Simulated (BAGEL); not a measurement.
# SiHSeCl2 (SMILES Cl[Si](Cl)[SeH]): ROHF/6-31G(d) (density fitting with qzvpp-jkfit, spherical functions)

What is the vertical doublet–quartet gap of SiHSeCl2 at ROHF/6-31G* (density fitting with qzvpp-jkfit, spherical functions)? 

The calculation is run with BAGEL 1.2.2.

## Step 1: The system as given

SiHSeCl2: 5 atoms, total charge 0, spin state doublet. As SMILES, `Cl[Si](Cl)[SeH]`. The shape is that of a PBE0-D4/def2-TZVP optimisation. This is one conformer, not always the lowest.

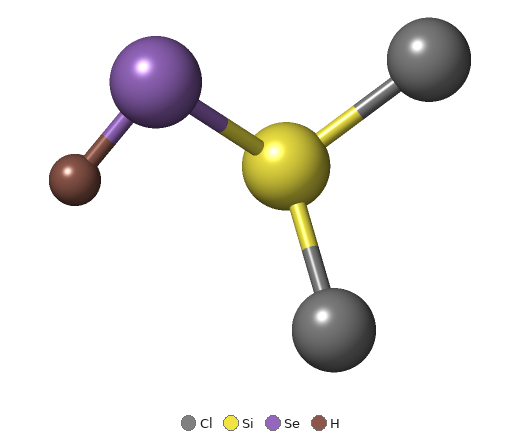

Viewed from a chosen angle; chlorine grey, silicon yellow, selenium purple, hydrogen brown.

## Step 2: A single-point energy at ROHF/6-31G(d) (density fitting with qzvpp-jkfit, spherical functions)

Contents of input.json:

```json
{ "bagel": [

{
  "title": "molecule",
  "basis": "6-31gs.json",
  "df_basis": "qzvpp-jkfit",
  "angstrom": true,
  "geometry": [
    { "atom": "Cl", "xyz": [       0.894500,       0.032400,       1.914100 ] },
    { "atom": "Si", "xyz": [      -0.006200,      -0.719500,       0.224600 ] },
    { "atom": "Cl", "xyz": [       1.355300,      -1.834300,      -0.829600 ] },
    { "atom": "Se", "xyz": [      -0.687500,       0.914800,      -1.202000 ] },
    { "atom": "H", "xyz": [      -1.506200,       1.533000,      -0.148600 ] }
  ]
},

{
  "title": "rohf",
  "nopen": 1
},

{
  "title": "print",
  "file": "orbitals.molden",
  "orbitals": true
}

]}
```

The basis set 6-31G* is read from a file made from the Basis Set Exchange's data (not shown).

Run with:

```sh
$ BAGEL_NUM_THREADS=1 BAGEL input.json > input.out
```

What it wrote:

```text
* using 1 threads per process

  ===============================================================
  ===============================================================

  *** Geometry ***

  { "atom" : "Cl", "xyz" : [      1.690360,      0.061227,      3.617125 ] },
  { "atom" : "Si", "xyz" : [     -0.011716,     -1.359658,      0.424432 ] },
  { "atom" : "Cl", "xyz" : [      2.561146,     -3.466325,     -1.567717 ] },
  { "atom" : "Se", "xyz" : [     -1.299187,      1.728721,     -2.271451 ] },
  { "atom" : "H", "xyz" : [     -2.846305,      2.896950,     -0.280813 ] },

  Number of auxiliary basis functions:      668

  Since a DF basis is specified, we compute 2- and 3-index integrals:
    o Being stored without compression. Storage requirement is 0.041 GB

  Number of basis functions:       88
  Number of electrons      :       83

    * METHOD: MOLECULE                             0.55

  *** Open-shell HF ***

  === Nuclear Repulsion ===
   472.2183087653

      * DIIS with orbital gradients will be used.

  === ROHF iteration (6-31gs.json) ===
      0      -3607.96309711          0.01948138           0.40
      1      -3608.05088803          0.01142576           0.34
      2      -3608.07447890          0.00657571           0.34
      3      -3608.08309196          0.00098655           0.37
      4      -3608.08440205          0.00037252           0.34
      5      -3608.08474877          0.00014672           0.33
      6      -3608.08482751          0.00004241           0.33
      7      -3608.08486451          0.00001473           0.35
      8      -3608.08486922          0.00000610           0.33
      9      -3608.08487096          0.00000201           0.33
     10      -3608.08487133          0.00000080           0.33
     11      -3608.08487148          0.00000036           0.33
     12      -3608.08487148          0.00000014           0.34
     13      -3608.08487150          0.00000007           0.33
     14      -3608.08487151          0.00000003           0.33
     15      -3608.08487151          0.00000001           0.33
    * SCF iteration converged.

    * S^2 (ROHF) is 0.7500

    * Permanent dipole moment:
           (    0.745791,    -0.118376,    -0.121972) a.u.

    * METHOD: ROHF                                 5.81

    * METHOD: PRINT                                0.03

  ===============================================================
```

Run time: 6.9 s. Hardware: 1 thread of AMD EPYC 7B13 (Zen 3), shared host; peak memory 0.2 GiB.

## Step 3: The quartet at the same level

Changes to input.json since step 2:

```diff
@@ -6,3 +6,3 @@
   "df_basis": "qzvpp-jkfit",
-  "angstrom": true,
+  "angstrom": "true",
   "geometry": [
@@ -18,3 +18,3 @@
   "title": "rohf",
-  "nopen": 1
+  "nopen": 3
 },
@@ -24,3 +24,3 @@
   "file": "orbitals.molden",
-  "orbitals": true
+  "orbitals": "true"
 }
```

The basis set 6-31G* is read from a file made from the Basis Set Exchange's data (not shown).

Run with:

```sh
$ BAGEL_NUM_THREADS=1 BAGEL input.json > input.out
```

What it wrote:

```text
* using 1 threads per process

  ===============================================================
  ===============================================================

  *** Geometry ***

  { "atom" : "Cl", "xyz" : [      1.690360,      0.061227,      3.617125 ] },
  { "atom" : "Si", "xyz" : [     -0.011716,     -1.359658,      0.424432 ] },
  { "atom" : "Cl", "xyz" : [      2.561146,     -3.466325,     -1.567717 ] },
  { "atom" : "Se", "xyz" : [     -1.299187,      1.728721,     -2.271451 ] },
  { "atom" : "H", "xyz" : [     -2.846305,      2.896950,     -0.280813 ] },

  Number of auxiliary basis functions:      668

  Since a DF basis is specified, we compute 2- and 3-index integrals:
    o Being stored without compression. Storage requirement is 0.041 GB

  Number of basis functions:       88
  Number of electrons      :       83

    * METHOD: MOLECULE                             0.53

  *** Open-shell HF ***

  === Nuclear Repulsion ===
   472.2183087653

      * DIIS with orbital gradients will be used.

  === ROHF iteration (6-31gs.json) ===
      0      -3607.77359484          0.01711688           0.41
      1      -3607.85603541          0.00958349           0.34
      2      -3607.87786888          0.00525695           0.33
      3      -3607.88481026          0.00095814           0.40
      4      -3607.88656255          0.00037399           0.36
      5      -3607.88703670          0.00023875           0.33
      6      -3607.88729388          0.00017302           0.33
      7      -3607.88746496          0.00014595           0.35
      8      -3607.88765783          0.00011295           0.33
      9      -3607.88780615          0.00009444           0.33
     10      -3607.88788126          0.00007383           0.33
     11      -3607.88796059          0.00005310           0.33
     12      -3607.88799149          0.00003667           0.34
     13      -3607.88799888          0.00002509           0.35
     14      -3607.88800294          0.00001676           0.33
     15      -3607.88800586          0.00000971           0.33
     16      -3607.88800478          0.00000459           0.33
     17      -3607.88800428          0.00000228           0.35
     18      -3607.88800394          0.00000134           0.33
     19      -3607.88800397          0.00000090           0.34
     20      -3607.88800392          0.00000068           0.33
     21      -3607.88800396          0.00000046           0.33
     22      -3607.88800395          0.00000028           0.34
     23      -3607.88800394          0.00000023           0.34
     24      -3607.88800394          0.00000018           0.34
     25      -3607.88800394          0.00000013           0.34
     26      -3607.88800394          0.00000007           0.34
     27      -3607.88800392          0.00000005           0.33
     28      -3607.88800392          0.00000004           0.34
     29      -3607.88800392          0.00000003           0.33
     30      -3607.88800392          0.00000002           0.34
     31      -3607.88800392          0.00000001           0.33
     32      -3607.88800392          0.00000001           0.33
    * SCF iteration converged.

    * S^2 (ROHF) is 3.7500

    * Permanent dipole moment:
           (    0.731710,    -0.160359,     0.190533) a.u.

    * METHOD: ROHF                                11.61

    * METHOD: PRINT                                0.03

  ===============================================================
```

Wall time 13 s (1 thread of AMD EPYC 7B13 (Zen 3), shared host); peak memory 0.19 GiB.

## Step 4: What came out

Level: ROHF/6-31G* (density fitting with qzvpp-jkfit, spherical functions).

| quantity | value |
| --- | --- |
| doublet: total energy | -3608.08487 Eh |
| doublet: dipole moment | 1.94 D |
| doublet: ⟨S²⟩ | 0.750 |
| quartet: total energy | -3607.88800 Eh |
| quartet: dipole moment | 1.96 D |
| quartet: ⟨S²⟩ | 3.750 |
| vertical energy of the quartet above the doublet | 5.357 eV |

At this shape the quartet lies 5.36 eV (124 kcal/mol) above the doublet.
